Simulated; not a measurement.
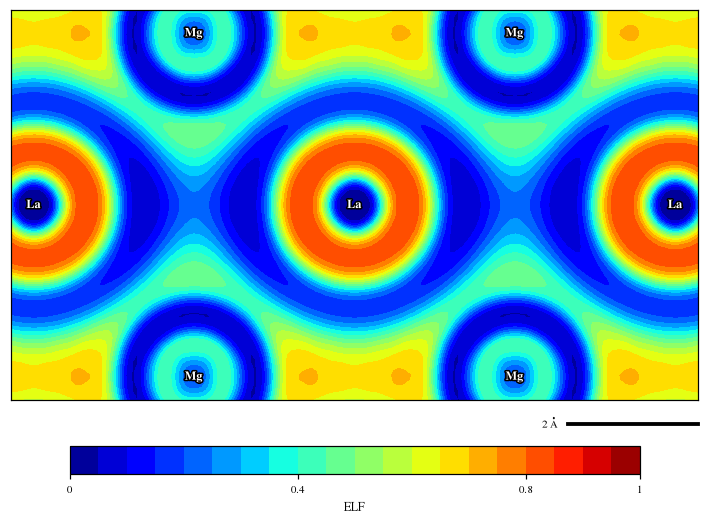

Figure 1: LaMg. Electron localisation function on the (110) plane of the conventional cell.

Space group P4/mmm; a generated structure, not necessarily the stable one; built by placing these elements on a known structure type; computed pressure about −2 GPa in this cell; computed without spin polarisation.

Theory: DFT PBE, scalar-relativistic, plane waves, PAW.

Core electrons are frozen (PAW), and the valence fields are smoothed inside the atomic spheres.

Input file:

```
crystal:
  lattice:
    - [3.7177714812, 0.0, 0.0]
    - [0.0, 3.7177714812, 0.0]
    - [0.0, 0.0, 4.9100607952]
  atoms:
    - { symbol: La, position: [0.0, 0.0, 0.0] }
    - { symbol: Mg, position: [0.5, 0.5, 0.5] }
basis:
  ecutwfc: 420
kpoints:
  mp_grid: { grid: [12, 12, 12] }
hamiltonian:
  xc: pbe
scf:
  occupations: { method: gaussian, width: 0.15 }
output:
  forces: true
  stress: true
  eigenvalues: true
  write_density: true
  write_potential: true
  elf: true
  volumetric_format: npy
```

Launched as:

```sh
dft run input.yaml --threads 2 --pin off --max-ram 5120MiB --backend cpu --events-out ev --progress --plain --runs-dir out
```

Below, planes, directions and counts refer to the conventional cell (a = 3.72 Å, b = 3.72 Å, c = 4.91 Å, α = 90.00°, β = 90.00°, γ = 90.00°).

Question: Read the bonding off the picture.

Answer:
- The plane passes through La and Mg nuclei.
- La–Mg (3.60 Å): the ELF is about 0.20 at the midpoint (no shared electron pair shows on this line).
- The features right at La lie inside the PAW spheres, where the map follows smoothed inner orbitals and isn't to be read closely.

Question: Does the calculation give a band gap?

Answer: It is gapless in this calculation (a metal or semimetal).

The PBE single point behind this (2 atoms in its input) took 8.9 s (wall time) on 2 threads of Intel Xeon Platinum 8259CL (Skylake/Cascade Lake), with a peak memory of 0.53 GiB. The host was shared with other jobs. The program was a development build.
